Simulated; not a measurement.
# CH$_{2}$BClF$_{2}$ (SMILES FB(F)CCl): what the fields show

```xyz
7

C    -2.2732    0.3755    2.1095
B    -0.8276    0.2651    2.7178
Cl   -3.5476    0.7658    3.3141
F    -0.5525    0.4335    3.9918
F     0.1812   -0.0147    1.9080
H    -2.5394   -0.5725    1.6146
H    -2.2866    1.1485    1.3242
```

Geometry: B3LYP-D3(BJ)/def2-SVP.

The calculation used isolated molecule in a Gaussian basis; Kohn-Sham density functional theory, functional PBE0.

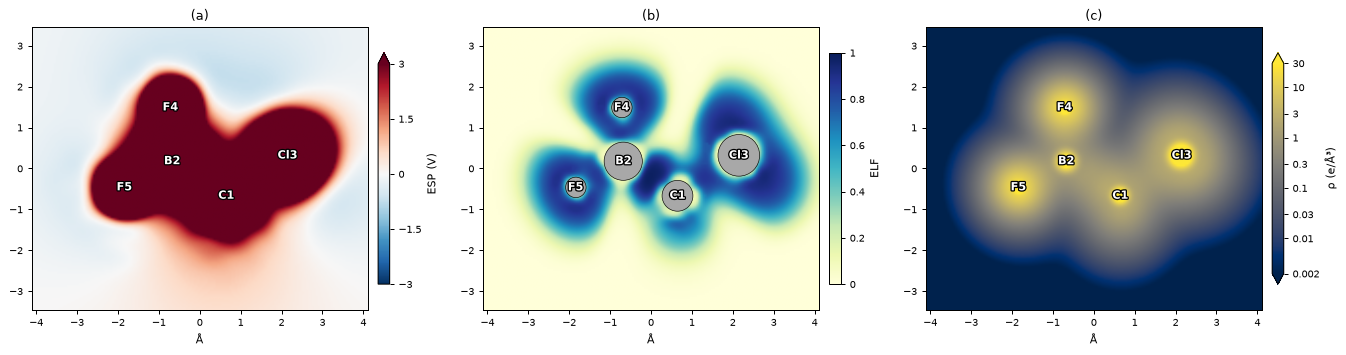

Figure 1. (a) molecular electrostatic potential; (b) electron localisation function; (c) electron density on the plane of atoms C1, B2 and F4. Grey discs cover the atomic cores in the ELF map.

Question: Read the bonding off the picture.

Answer:
- Atoms in the plane: C, B, Cl and F.
- B–F (1.31 Å): ρ is about 2.3 e/Å³ halfway; the ELF peaks at about 0.85 between the atoms: a polar covalent bond.
- C–B (1.57 Å): the density is about 1.5 e/Å³ at the midpoint; the ELF peaks at about 1 between the atoms: a shared electron pair.
- C–Cl (1.80 Å): the density is about 1.3 e/Å³ at the midpoint; the ELF peaks at about 0.85 between the atoms: a shared electron pair.
- The ELF also peaks beside F5, Cl3 and F4, away from the bonds: lone-pair regions.
- In this plane, outside the dense part of the molecule, the potential is most negative (−0.7 V) near F4.

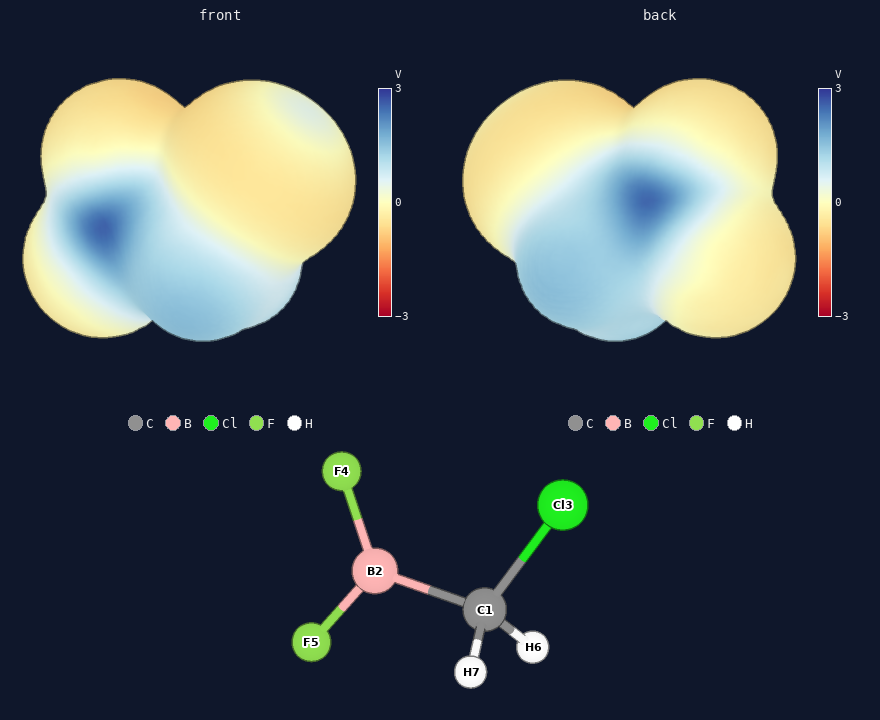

Figure 2. The molecular electrostatic potential painted on the density surface at 0.002 e/bohr³, seen from the front and from behind; red is negative and blue positive. The bare structure is drawn below in the same view.

Question: Which sites attract a positive test charge, and which a negative one?

Answer: A positive charge is drawn to the negative regions and a negative charge to the positive ones. The most negative region (about −0.7 V) lies over Cl3 and F4, the most positive (about +2.4 V) over B2. Cl3 shows a σ-hole: about +0.4 V at the tip opposite its bond, against about −0.5 V on its flanks.

Question: How polar is the molecule by this calculation?

Answer: Its dipole moment is 1.68 D.

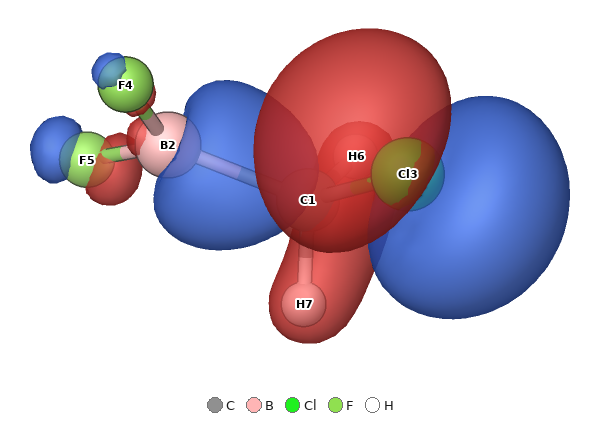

Figure 3. One frontier orbital at ±0.1 Å⁻³ᐟ² (red and blue are the two phases), seen at an oblique angle.

Question: Which orbital is it: HOMO or LUMO?

Answer: The HOMO, at −8.67 eV. It lies mainly on Cl3 (about 80 %) and C1 (about 10 %); largely a lone pair of Cl3.

The run behind this (7 atoms in its input) took 5.7 s of wall time on one thread of Intel Xeon 6975P-C (Granite Rapids). Command: `dft run input.yaml --threads 1 --pin off --max-ram 2610MiB --events-out events.jsonl --progress --plain --runs-dir runs`. The host was shared, and the program was a development build.
